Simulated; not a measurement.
## Abstraction of Br: CBrClF2 + C3H7 → CClF2 + C3H7Br

Species: CBrClF2 `FC(F)(Cl)Br`, singlet; C3H7 `C[CH]C`, doublet; CClF2 (chlorodifluoromethyl radical) `F[C](F)Cl`, doublet; C3H7Br (2-bromopropane) `CC(C)Br`, singlet. A radical takes Br: the energy is the difference in strength between two C–Br bonds in different surroundings.

Shapes, held fixed at every level: PBE0-D4/def2-TZVP. Programs: an electronic-structure code. The zero-point and thermal change to 298 K, harmonic and unscaled (PBE0-D4/def2-TZVP), is +8.0 kJ/mol.

```tsv
level	kind	ΔH(298 K) (kJ/mol)	less CCSD(T)/def2-TZVPP	core time (sum over the molecules)
HF/def2-SVP	Hartree–Fock	-31.0	-2.6	–
HF/def2-TZVPP	Hartree–Fock	-32.1	-3.7	–
PBE-D4/def2-TZVPP	GGA	-19.7	+8.7	22 s
r2SCAN-D4/def2-TZVPP	meta-GGA	-17.1	+11.3	45 s
wB97M-V/def2-TZVPP	range-separated hybrid	-18.4	+10.0	98 s
wB97X-V/def2-TZVPP	range-separated hybrid	-24.5	+3.9	68 s
CCSD(T)/def2-TZVPP	coupled cluster or CI	-28.4	0.0	27 min
```

The highest level, CCSD(T)/def2-TZVPP, gives ΔH(298 K) = -28.4 kJ/mol; the levels span -32.1 to -17.1. The column of differences is taken from that level and isn't an error. No measured value is set beside it here. Open shells run unrestricted unless RO is named. Relativity is left out for Br unless named. Correlated rows may include outer-core shells of Br, which these sets cover unevenly. Core time is wall time times threads, on shared x86 and Arm servers, and rough.

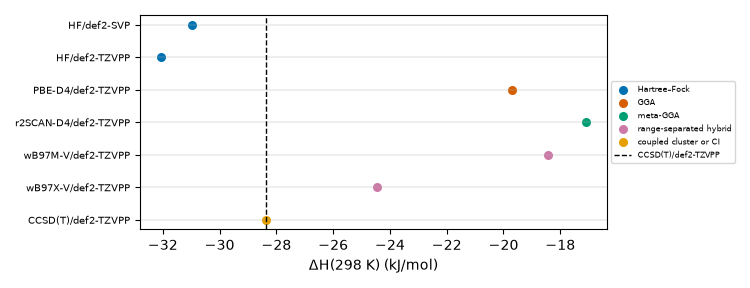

The values of the table, level by level.

Cost: 28 timed runs behind this (inputs of 4 to 11 atoms) needed 1.1 s to 6.4 min of wall time each (median 7.5 s), on 2 to 4 threads of Arm Neoverse V1 (where recorded). Among them: PBE-D4/def2-TZVPP single point (4 runs), 1.1 to 2.8 s each; CCSD(T)/def2-TZVPP single point (4 runs), 26 s to 6.4 min each. Each time covers all that its run computed. Some hosts were shared with other jobs. The program was a development build.
